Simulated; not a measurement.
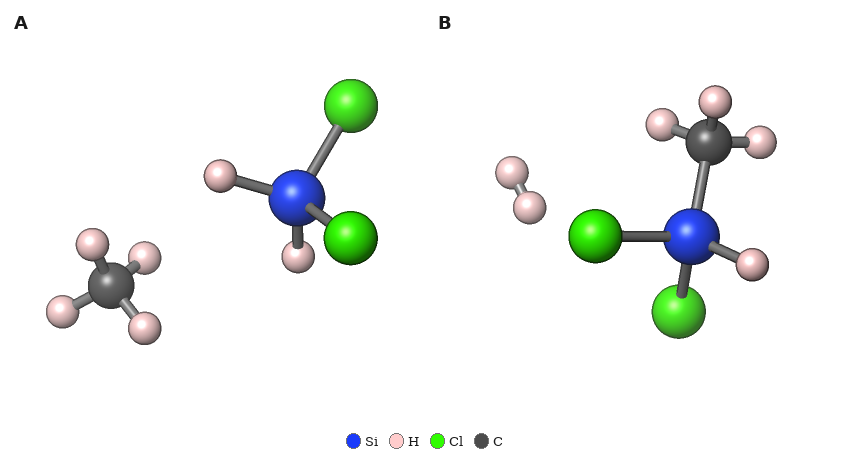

2 stationary structures of one formula. Geometries: PBE0-D4/def2-TZVP. Electronic energies: CCSD(T)/CBS (MP2 limit from def2-TZVPP and def2-QZVPP plus CCSD(T) − MP2), without zero-point energy. No frequency run is at hand to confirm each as a minimum. Each is one conformer, not always the lowest.

Which is lowest in energy, and by how much?

A is lowest; B lies 2.9 kcal/mol above it.
